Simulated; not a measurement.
**NBrO (nitrosyl bromide): HF/STO-3G**

What is the electronic atomisation energy of NBrO (nitrosyl bromide) at HF/STO-3G? 

Program for the calculation: unnamed code.

51 further runs of the same task are left out: 13 that didn't finish, 38 set aside as unsound or not needed.

## 1. Starting point

The species is NBrO (3 atoms), meant as a singlet with charge 0. SMILES: `O=NBr`. The shape is that of a GFN2-xTB optimisation.

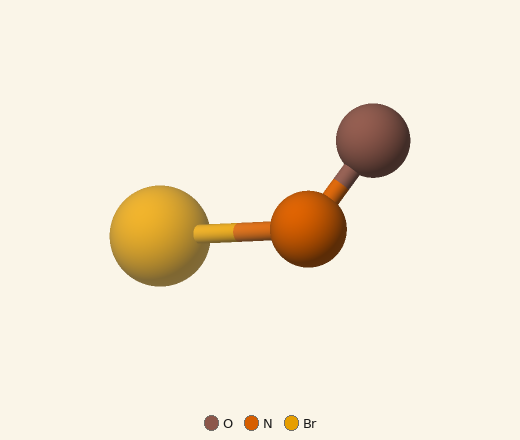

The structure, seen from a chosen angle (oxygen brown, nitrogen orange, bromine amber).

## 2. The energy at HF/STO-3G

File run.yaml:

```yaml
crystal:
  periodic: [false, false, false]
  atoms:
    - {symbol: O, position_ang: [0.940720, -0.638530, 0.448830]}
    - {symbol: "N", position_ang: [-0.074760, -0.582070, -0.103500]}
    - {symbol: Br, position_ang: [-0.865960, 1.220600, -0.345330]}
basis:
  gaussian:
    orbitals: STO-3G
total_charge: 0
hamiltonian:
  xc: hf
accuracy: high
```

Started as:

```bash
$ dft run run.yaml --threads 1 --pin off --max-ram 2610MiB --events-out events.jsonl --progress --plain --runs-dir runs
```

Standard output:

```text
Warning: RAYON_NUM_THREADS=1 ignored (pool sized by the plan → 1); use --threads N
Functional definition: HF
  name "HF"
  exchange = exact_x
  correlation = 0
396 factors; integrals over basis functions are off by at most 2.2e-8 eV
mean field evaluation 1: about -72710.2996 eV, gradient 2.3e1 eV
mean field evaluation 2: about -72710.4155 eV, gradient 2.3e1 eV
mean field evaluation 4: about -72713.0468 eV, gradient 2.8e0 eV
mean field evaluation 8: about -72713.1484 eV, gradient 3.6e-2 eV
mean field evaluation 16: about -72713.1419 eV, gradient 1.0e-8 eV
mean field -72713.14188819 eV, -2672.1586776531 hartree, gradient 1.0e-8 eV, S^2 0.000000; 0 other end points of the search recorded, 0 dependent functions left out
reference -72713.14188819 eV, -2672.1586776531 hartree; 25, 25 occupied and 3, 3 virtual orbitals, 396 factors
Total energy: -72713.14188819 eV, -2672.1586776531 hartree
```

Run time: 0.22 s. Hardware: 1 thread of Arm Neoverse V1, shared host.

## 3. The Br atom

File job.yaml:

```yaml
crystal:
  periodic: [false, false, false]
  atoms:
    - symbol: Br
      position_ang: [0.000000, 0.000000, 0.000000]
basis:
  gaussian: {orbitals: STO-3G}
hamiltonian: {xc: hf}
magnetization: {spin_polarized: true, initial_magnetization: 1}
accuracy: high
```

Started as:

```bash
$ dft run job.yaml --threads 1 --pin off --max-ram 2610MiB --events-out events.jsonl --progress --plain --runs-dir runs
```

Standard output:

```text
Warning: RAYON_NUM_THREADS=1 ignored (pool sized by the plan → 1); use --threads N
Functional definition: HF
  name "HF"
  exchange = exact_x
  correlation = 0
139 factors; integrals over basis functions are off by at most 4.2e-9 eV
mean field evaluation 1: about -69243.0819 eV, gradient 6.1e-1 eV
mean field evaluation 2: about -69243.0938 eV, gradient 6.1e-1 eV
mean field evaluation 4: about -69243.0943 eV, gradient 2.2e-6 eV
mean field evaluation 8: about -69243.0943 eV, gradient 6.7e-2 eV
mean field evaluation 16: about -69243.0943 eV, gradient 5.0e-5 eV
mean field -69243.09430889 eV, -2544.6367811967 hartree, gradient 3.2e-10 eV, S^2 0.750000; 0 other end points of the search recorded, 0 dependent functions left out
reference -69243.09430889 eV, -2544.6367811967 hartree; 18, 17 occupied and 0, 1 virtual orbitals, 139 factors
Total energy: -69243.09430889 eV, -2544.6367811967 hartree
```

Run time: 0.08 s. Hardware: 1 thread of Arm Neoverse V1, shared host.

## 4. The N atom at the same level

File molecule.yaml:

```yaml
crystal:
  periodic: [false, false, false]
  atoms:
    - symbol: "N"
      position_ang: [0.000000, 0.000000, 0.000000]
basis:
  gaussian: {orbitals: STO-3G}
magnetization: {spin_polarized: true, initial_magnetization: 3}
hamiltonian: {xc: hf}
accuracy: high
```

Started as:

```bash
$ dft run molecule.yaml --threads 1 --pin off --max-ram 2610MiB --events-out events.jsonl --progress --plain --runs-dir runs
```

Standard output:

```text
Warning: RAYON_NUM_THREADS=1 ignored (pool sized by the plan → 1); use --threads N
Functional definition: HF
  name "HF"
  exchange = exact_x
  correlation = 0
15 factors; integrals over basis functions are off by at most 1.1e-9 eV
mean field evaluation 1: about -1461.7687 eV, gradient 1.8e-14 eV
mean field evaluation 2: about -1461.7687 eV, gradient 0.0e0 eV
mean field -1461.76873496 eV, -53.7190101874 hartree, gradient 0.0e0 eV, S^2 3.750000; 0 other end points of the search recorded, 0 dependent functions left out
reference -1461.76873496 eV, -53.7190101874 hartree; 5, 2 occupied and 0, 3 virtual orbitals, 15 factors
Total energy: -1461.76873496 eV, -53.7190101874 hartree
```

It took 0.04 s on 1 thread of Arm Neoverse V1, shared host.

## 5. The O atom at the same level

File input.yaml:

```yaml
crystal:
  periodic: [false, false, false]
  atoms:
    - {symbol: O, position_ang: [0.000000, 0.000000, 0.000000]}
basis:
  gaussian:
    orbitals: STO-3G
magnetization:
  spin_polarized: true
  initial_magnetization: 2
hamiltonian:
  xc: hf
accuracy: high
```

Run the same way, it converges to -73.80415 Eh (log not shown).

## 6. Outcome

At HF/STO-3G:

| quantity | value |
| --- | --- |
| molecule: total energy | -2672.15868 Eh |
| Br atom: total energy | -2544.63678 Eh |
| Br atom: ⟨S²⟩ | 0.750 |
| N atom: total energy | -53.71901 Eh |
| N atom: ⟨S²⟩ | 3.750 |
| O atom: total energy | -73.80415 Eh |
| O atom: ⟨S²⟩ | 2.000 |
| electronic atomisation energy | -0.034 eV |

In words: At this level the free atoms lie 0.03 eV (0.8 kcal/mol) below the molecule. In a minimal basis such a difference can be off by several eV, whatever the method.
